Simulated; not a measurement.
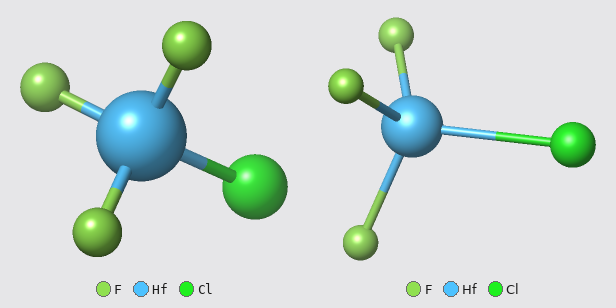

The same structure drawn twice, from different directions.

Charge 0, singlet. The computed structure is the end point of a PBE0-D4/def2-TZVP optimisation.

Description:

Formula HfClF₃. SMILES: `[F][Hf]([F])([F])[Cl]`. The point group is C3v. Coordination: 1 Hf tetrahedral.

A run of the PBE0-D4/def2-TZVP relaxation behind this (5 atoms in its input) took 8.5 s on 4 threads of Arm Neoverse V2. The host was shared, and the program was a development build.
